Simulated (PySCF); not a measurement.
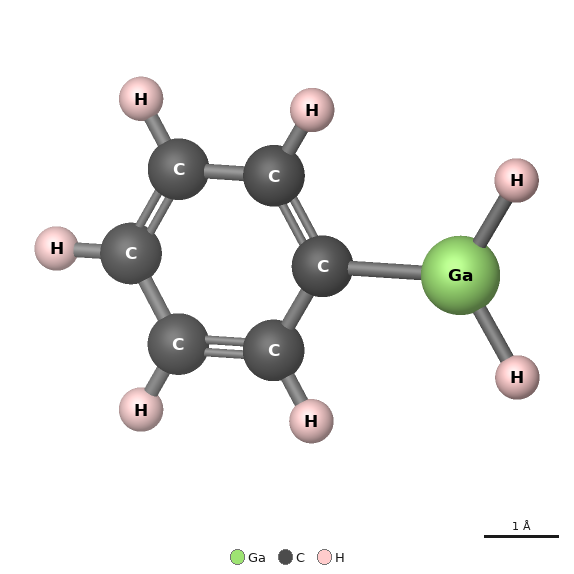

Multiple sticks mark multiple bonds (one Kekulé form).

Computed geometry: GFN2-xTB optimisation. No frequency run is at hand to confirm it as a minimum.

Identify the structure.

The molecule is C6H7Ga. SMILES: `[GaH2][c]1ccccc1`. The point group is C2v. All atoms lie on one plane. Coordination: 1 Ga trigonal planar; 6 C trigonal planar.

More results for the same structure follow; atom numbers are the same in all pictures, views and colours differ.

### Geometry

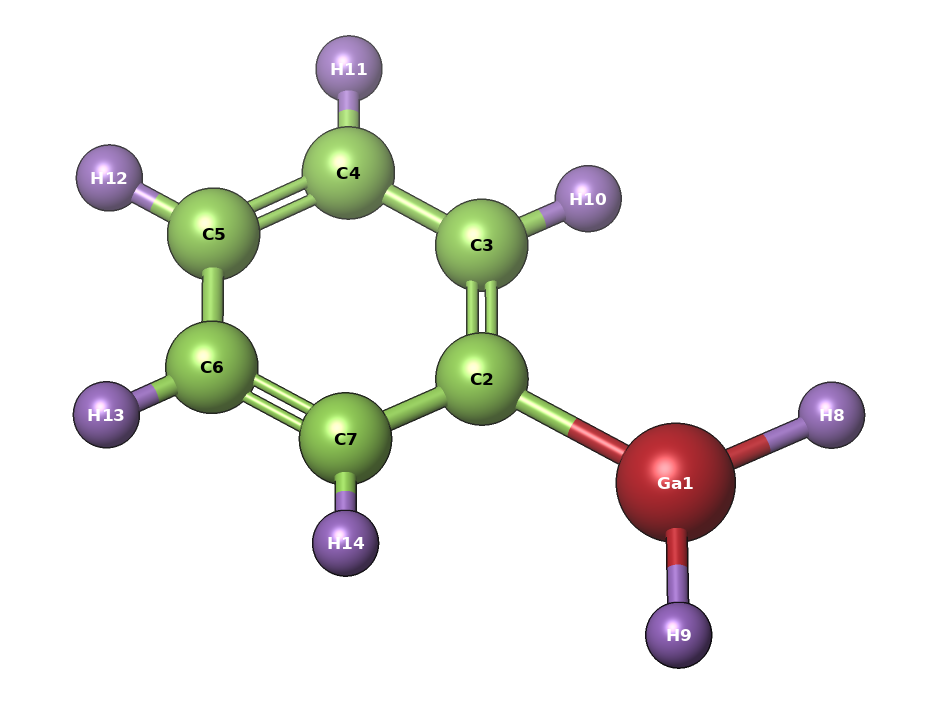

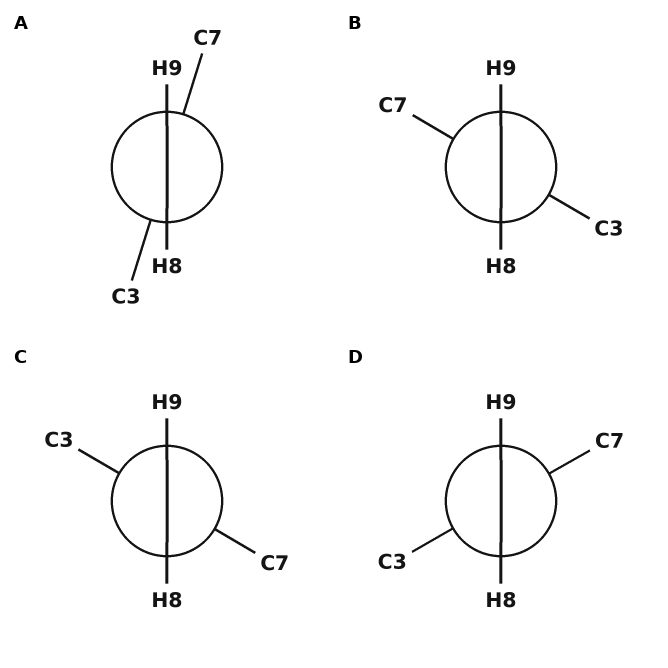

Atoms fade into the background with distance from the viewer. Bonds that would overlap in a projection are set slightly apart. No frequency run is at hand to confirm it as a minimum.

Which Newman projection shows the view along Ga1–C2, with Ga1 in front?

Answer. A. The torsion angle H8–Ga1–C2–C3 is 0°, synperiplanar (eclipsed).

### Dipole moment

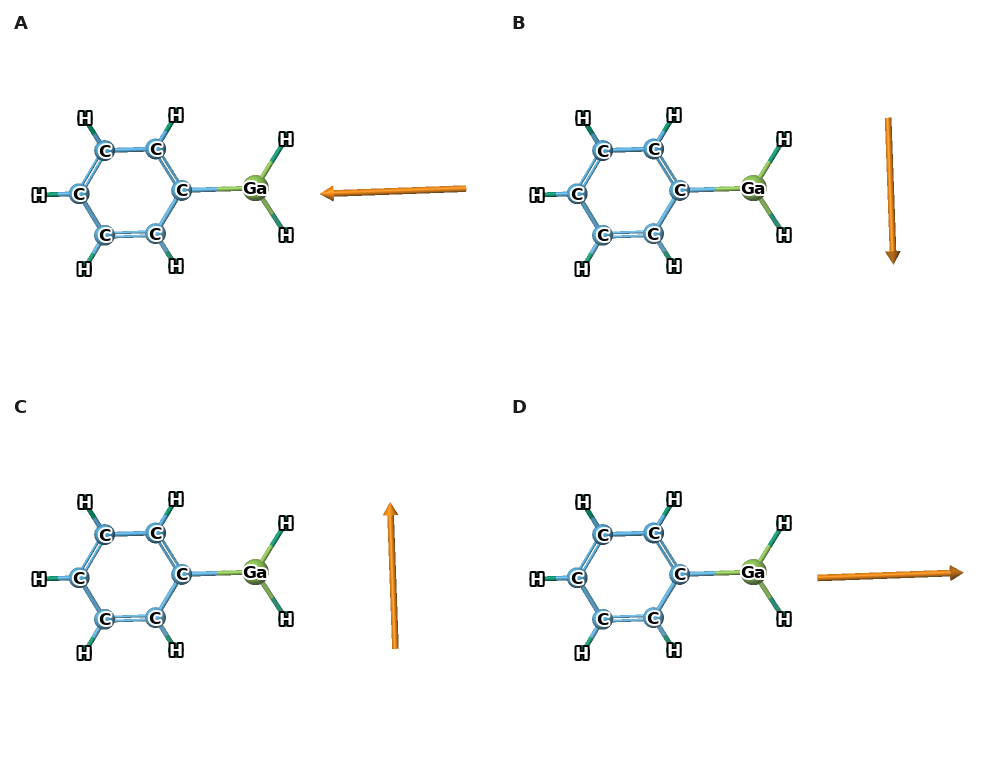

The same molecule four times, each with an arrow. No frequency run is at hand to confirm it as a minimum. Level of theory: CAM-B3LYP/def2-SVPD, gas phase (PySCF 2.14.0).

Which arrow points along the dipole moment, from the negative to the positive end?

Answer. A. The dipole moment is 0.98 D.

### Excitation

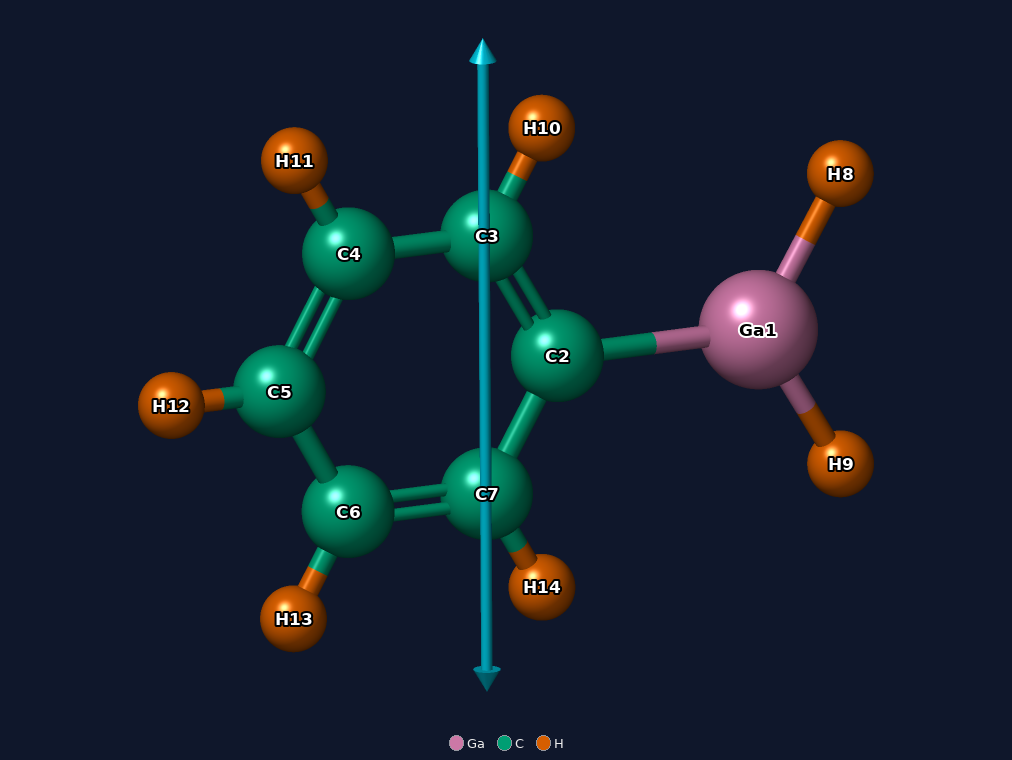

The double arrow shows the direction of the transition dipole to excited singlet state 5 (its length means nothing). No frequency run is at hand to confirm it as a minimum. Method: TDDFT CAM-B3LYP/def2-SVPD, vertical, gas phase, core orbitals frozen in the response (PySCF 2.14.0).

How is the transition polarised?

Answer. In the molecular plane, across the long direction Ga1···C5.

Where does the transition lie, and how strong is it?

Answer. 6.19 eV (200 nm), oscillator strength 0.036, of mixed character, with the largest part HOMO−1 → LUMO+1 (weight 0.49); transition dipole 1.24 D.

### Polarisability

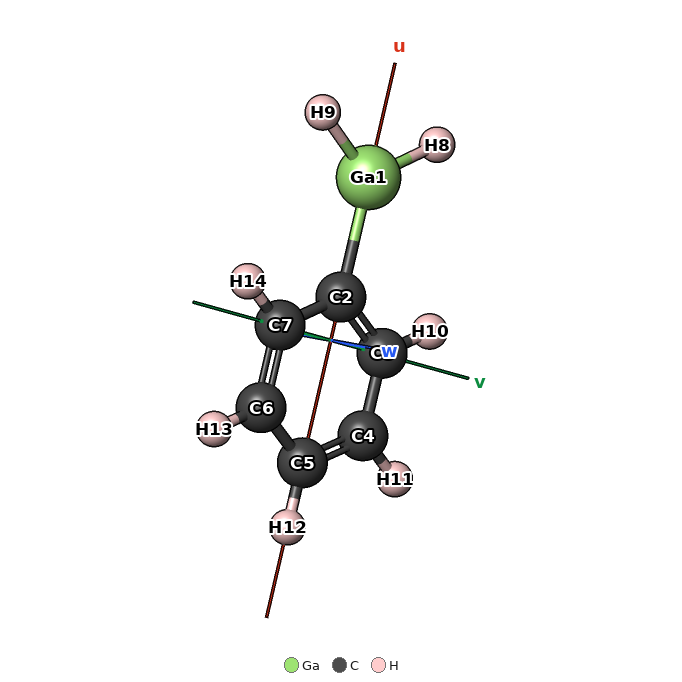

The lines u, v and w are the principal axes of the static dipole polarisability. No frequency run is at hand to confirm it as a minimum. Method: CAM-B3LYP/def2-SVPD (PySCF 2.14.0).

Along which axis is the molecule most polarisable, and along which least?

Answer. Most along u (in the molecular plane, nearly parallel to the C6–C7 bond), least along w (normal to the molecular plane).

Give the three principal values.

Answer. u 133.5, v 103.0, w 59.7 bohr³; mean 98.7, anisotropy 64.2 bohr³.

The geometry is semi-empirical. Around Ga such bond lengths and angles can be off by a tenth of an ångström or more and by several degrees, and values that hang on the shape move with them.

Run time: the TDDFT CAM-B3LYP/def2-SVPD run behind this (14 atoms in its input) needed 57 s on one thread (processor not recorded).
